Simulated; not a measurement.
# Zone-centre vibrations of SnO₂

A single layer of SnO₂ with a hexagonal cell, 2.0 Å from its lowest to its highest nuclei, with a = 3.171 Å in the plane. Zone-centre modes computed with LDA by linear response (a plane-wave cutoff of 420 eV and 12 × 12 × 1 k-points). Each line is drawn with a width of 12 cm⁻¹, chosen for the plot; the lines are those of transverse modes.

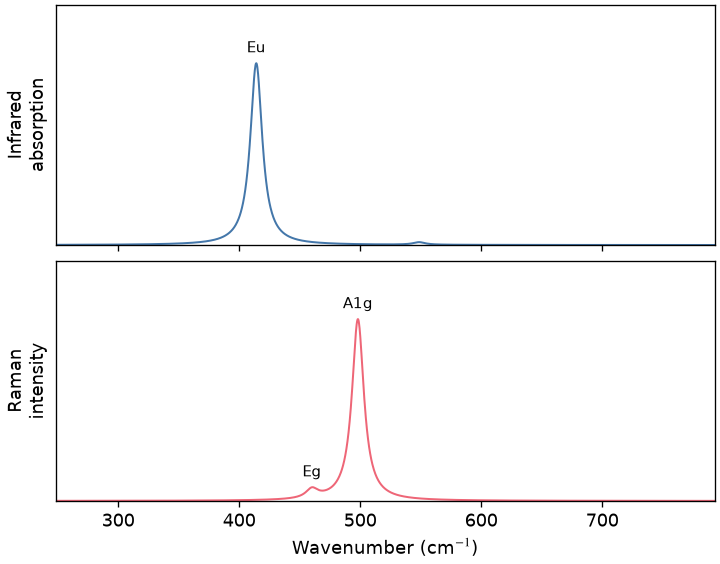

The primitive cell has three atoms, so there are 6 optical modes at the zone centre; they fall on four frequencies. The strongest infrared line is the Eu one at 414.1 cm⁻¹. The strongest Raman line is the A1g one at 498.1 cm⁻¹. No mode appears in both spectra, as must be in a crystal with inversion symmetry.

| frequency (cm⁻¹) | modes | symmetry | infrared (strongest = 100) | Raman (strongest = 100) |
| --- | --- | --- | --- | --- |
| 414.1 | 2 | Eu | 100 | 0 |
| 460.1 | 2 | Eg | 0 | 5.1 |
| 498.1 | 1 | A1g | 0 | 100 |
| 548.7 | 1 | A2u | 1.4 | 0 |

Measured cost: 3.2 min on 8 threads of Arm Neoverse V2, shared host (DFPT phonons and Raman tensors, LDA, SnO2, 3 atoms, k-mesh 12×12×1, cutoff 420 eV).
